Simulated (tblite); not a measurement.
**One shape, several levels: CH3FGe (SMILES [CH3][Ge][F])**

Wanted: a comparison of 3 runs (GFN1-xTB, GFN2-xTB, IPEA1-xTB) of CH3FGe. 

The results are computed with tblite 0.8.0.

13 further runs of the same task are left out: 13 set aside as unsound or not needed.

### Step 1. The molecule

CH3FGe has 6 atoms, charge 0, and is taken as a singlet. SMILES: `[CH3][Ge][F]`. The C1–H5 distance was set to 1.643 Å, away from the relaxed value. At this shape a bond of the SMILES string is far longer than usual.

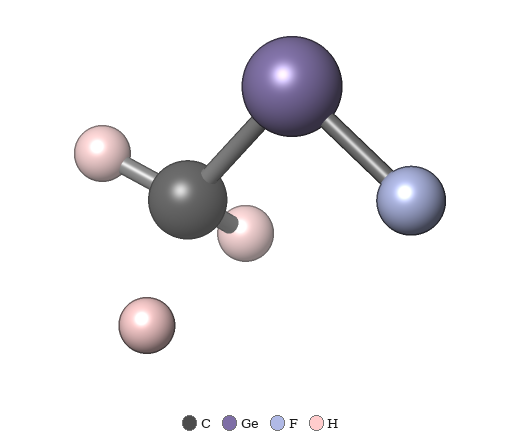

Viewed from a chosen angle; carbon dark grey, germanium purple, fluorine light blue, hydrogen pink.

### Step 2. Energy and gradient at GFN1-xTB (run 1)

Input file job.py:

```python
"""GFN1-xTB energy and gradient with ASE"""
import json
import numpy as np
from ase import Atoms
from ase.units import Bohr
from tblite.ase import TBLite
from ase.units import Hartree
from ase.units import Debye

atoms = Atoms(["C", "Ge", "F", "H", "H", "H"], positions=Bohr * np.array([
    [0.244206, 1.115398, -0.966376],
    [3.381151, -0.206088, 0.593404],
    [2.416068, -3.400481, 0.526130],
    [0.271796, 3.163672, -1.209206],
    [-2.173941, 0.322009, 0.811448],
    [-0.029427, 0.207006, -2.805457],
]))
start = atoms.get_positions()

atoms.calc = TBLite(method="GFN1-xTB", accuracy=0.1, spin_polarization=1.0, verbosity=0)
print(f"Potential energy: {atoms.get_potential_energy() / Hartree:.6f} Eh")
print(f"Dipole: {np.linalg.norm(atoms.get_dipole_moment()) / Debye:.4f} D")
print("Charges:", np.round(atoms.get_charges(), 4))
print("Forces (eV/angstrom):")
for a, F in zip(atoms, atoms.get_forces()):
    print(f"{a.symbol:<2} {F[0]:11.6f} {F[1]:11.6f} {F[2]:11.6f}")
json.dump(dict(energy=atoms.get_potential_energy(), forces=atoms.get_forces().tolist(), dipole=atoms.get_dipole_moment().tolist(), charges=atoms.get_charges().tolist(),
               symbols=atoms.get_chemical_symbols(), start=start.tolist(), final=atoms.positions.tolist()), open("results.json", "w"))
```

Started as:

```bash
$ python job.py
```

Output:

```text
Potential energy: -10.456100 Eh
Dipole: 2.6380 D
Charges: [-0.1387  0.4423 -0.3686  0.017   0.0074  0.0406]
Forces (eV/angstrom):
C    -2.268680   -1.064340    1.915652
Ge    0.047085    0.189495    0.117694
F    -0.112213   -0.146637   -0.035218
H    -0.433060   -0.238316    0.181697
H     3.140386    1.174820   -2.511950
H    -0.373518    0.084977    0.332125
```

Run time: 0.31 s. Hardware: 1 thread of Intel Xeon at 2.70GHz, shared host.

### Step 3. Energy and gradient at GFN2-xTB (run 2)

Input file script.py:

```python
import json
import numpy as np
from tblite.interface import Calculator
from tblite.interface import symbols_to_numbers

geometry = """
C      0.129228     0.590243    -0.511384
Ge     1.789228    -0.109057     0.314016
F      1.278528    -1.799457     0.278416
H      0.143828     1.674143    -0.639884
H     -1.150400     0.170400     0.429400
H     -0.015572     0.109543    -1.484584
"""
lines = [l.split() for l in geometry.strip().splitlines()]
symbols = [l[0] for l in lines]
numbers = np.array(symbols_to_numbers(symbols))
positions = np.array([l[1:4] for l in lines], float) / 0.5291772

calc = Calculator("GFN2-xTB", numbers, positions, charge=0, uhf=0)
calc.set("verbosity", 0)
calc.set("accuracy", 0.1)
sp = calc.singlepoint()

print(f"total energy: {sp.get('energy') * 627.5095:.8f} kcal/mol")
eps = np.atleast_2d(sp.get("orbital-energies")) * 27.211386
occ = np.atleast_2d(sp.get("orbital-occupations"))
filled = occ.sum(axis=0) if eps.shape[0] == 1 else occ[0]
homo = np.nonzero(filled > 0.5)[0].max()
print(f"HOMO {eps[0, homo]:.4f} eV")
if homo + 1 < eps.shape[1]:
    print(f"LUMO {eps[0, homo + 1]:.4f} eV, gap {eps[0, homo + 1] - eps[0, homo]:.4f} eV")
mu = sp.get("dipole") * 2.541746
print(f"|mu|: {np.linalg.norm(mu):.4f} D, components " + " ".join(f"{c:.4f}" for c in mu))
q = sp.get("charges")
g = sp.get("gradient")
print("atom     charge      dE/dx        dE/dy        dE/dz   (Eh/bohr)")
for i, s in enumerate(symbols):
    print(f"{s:<2}{i + 1:<3} {q[i]:9.4f} {g[i, 0]:12.7f} {g[i, 1]:12.7f} {g[i, 2]:12.7f}")
print(f"gradient norm {np.linalg.norm(g):.6f} Eh/bohr")
out = {k: np.asarray(sp.get(k)).tolist() for k in ("energy", "gradient", "charges", "dipole", "orbital-energies", "orbital-occupations")}
out.update(symbols=symbols, positions=(positions * 0.529177210903).tolist())
json.dump(out, open("results.json", "w"))
```

Started as:

```bash
$ python script.py
```

Output:

```text
total energy: -6479.05608262 kcal/mol
HOMO -10.3387 eV
LUMO -7.2367 eV, gap 3.1020 eV
|mu|: 3.0562 D, components 0.9099 2.8943 -0.3681
atom     charge      dE/dx        dE/dy        dE/dz   (Eh/bohr)
C 1     -0.1496    0.0477036    0.0132565   -0.0269582
Ge2      0.3514   -0.0111636   -0.0066058   -0.0083916
F 3     -0.3090    0.0034746    0.0118248    0.0005334
H 4      0.0454    0.0093733    0.0037219   -0.0038743
H 5     -0.0056   -0.0577266   -0.0211465    0.0450483
H 6      0.0674    0.0083387   -0.0010510   -0.0063576
gradient norm 0.098008 Eh/bohr
```

Wall time 0.22 s (1 thread of Intel Xeon at 2.70GHz, shared host).

### Step 4. Energy and gradient at IPEA1-xTB (run 3)

Input file script.py:

```python
import json
import numpy as np
from tblite.interface import Calculator

symbols = ["C", "Ge", "F", "H", "H", "H"]
numbers = np.array([6, 32, 9, 1, 1, 1])
positions = np.array([  # bohr
    [0.244206, 1.115398, -0.966376],
    [3.381151, -0.206088, 0.593404],
    [2.416068, -3.400481, 0.526130],
    [0.271796, 3.163672, -1.209206],
    [-2.173941, 0.322009, 0.811448],
    [-0.029427, 0.207006, -2.805457],
])

tb = Calculator("IPEA1-xTB", numbers, positions, charge=0, uhf=0)
tb.set("accuracy", 0.1)
tb.add("spin-polarization", 1.0)
sp = tb.singlepoint()

print(f"total energy: {sp.get('energy') * 27.211386:.8f} eV")
eps = np.atleast_2d(sp.get("orbital-energies")) * 27.211386
occ = np.atleast_2d(sp.get("orbital-occupations"))
filled = occ.sum(axis=0) if eps.shape[0] == 1 else occ[0]
homo = np.nonzero(filled > 0.5)[0].max()
print("  MO   occupation   energy/eV")
for i in range(max(0, homo - 4), min(eps.shape[1], homo + 5)):
    print(f"{i + 1:4d} {filled[i]:10.4f} {eps[0, i]:12.4f}")
mu = sp.get("dipole") * 2.541746
print(f"|mu|: {np.linalg.norm(mu):.4f} D, components " + " ".join(f"{c:.4f}" for c in mu))
q = sp.get("charges")
g = sp.get("gradient")
print("atom     charge      dE/dx        dE/dy        dE/dz   (Eh/bohr)")
for i, s in enumerate(symbols):
    print(f"{s:<2}{i + 1:<3} {q[i]:9.4f} {g[i, 0]:12.7f} {g[i, 1]:12.7f} {g[i, 2]:12.7f}")
print(f"gradient norm {np.linalg.norm(g):.6f} Eh/bohr")
out = {k: np.asarray(sp.get(k)).tolist() for k in ("energy", "gradient", "charges", "dipole", "orbital-energies", "orbital-occupations")}
out.update(symbols=symbols, positions=(positions * 0.529177210903).tolist())
json.dump(out, open("results.json", "w"))
```

Started as:

```bash
$ python script.py
```

Output:

```text
------------------------------------------------------------
  cycle        total energy    energy error   density error
------------------------------------------------------------
      1     -11.53206641076  -1.1593670E+01   2.9101353E-01
      2     -11.56993983199  -3.7873421E-02   1.5396984E-01
      3     -11.56431798228   5.6218497E-03   4.7422246E-02
      4     -11.56350019621   8.1778607E-04   3.1512416E-02
      5     -11.57168902355  -8.1888273E-03   7.2420133E-03
      6     -11.57183383527  -1.4481171E-04   1.9285120E-03
      7     -11.57184136059  -7.5253196E-06   4.2895387E-04
      8     -11.57184162725  -2.6666168E-07   1.0244675E-04
      9     -11.57184165240  -2.5154261E-08   4.0525069E-05
     10     -11.57184165691  -4.5027768E-09   4.1744640E-06
     11     -11.57184165697  -6.1113781E-11   5.7402200E-07
------------------------------------------------------------

 total:                                   0.008 sec
total energy: -314.88585006 eV
  MO   occupation   energy/eV
   5     1.0000     -14.7736
   6     1.0000     -14.5642
   7     1.0000     -13.8375
   8     1.0000     -13.6660
   9     1.0000     -11.5507
  10     0.0000      -8.8610
  11     0.0000      -6.1018
  12     0.0000      -5.0372
  13     0.0000      -4.0054
|mu|: 3.1858 D, components 0.0435 3.0589 -0.8894
atom     charge      dE/dx        dE/dy        dE/dz   (Eh/bohr)
C 1     -0.0511    0.0410223    0.0232554   -0.0530883
Ge2      0.1226    0.0079917   -0.0069913   -0.0002965
F 3     -0.2434   -0.0003058    0.0104710   -0.0012411
H 4      0.0472    0.0128849   -0.0018230   -0.0028468
H 5      0.0593   -0.0736284   -0.0266347    0.0581584
H 6      0.0654    0.0120353    0.0017225   -0.0006857
gradient norm 0.122902 Eh/bohr
```

Wall time 0.27 s (1 thread of Intel Xeon at 2.70GHz, shared host).

### Step 5. All runs side by side

```tsv
run	level	spin polarization	energy (Eh)	dipole moment (D)	largest force (eV/Å)	wall time
1	GFN1-xTB	1	-10.456100	2.64	4.190	0.31 s
2	GFN2-xTB	–	-10.325033	3.06	3.919	0.22 s
3	IPEA1-xTB	1	-11.571842	3.19	5.015	0.27 s
```

### Step 6. Summary of results

| quantity | value |
| --- | --- |
| run 3: total energy | -11.57184 Eh |
| run 3: dipole moment | 3.19 D |
| run 3: HOMO energy | -11.55 eV |
| run 3: LUMO energy | -8.86 eV |
| run 3: HOMO–LUMO gap | 2.69 eV |
| run 3: largest force on an atom | 5.015 eV/Å |

In words: The dipole moment (its size) runs from 2.64 D (GFN1-xTB) to 3.19 D (IPEA1-xTB). Force-field and semi-empirical energies have zeros of their own, so their totals don't compare. All runs together took 0.8 s, the longest 0.31 s.
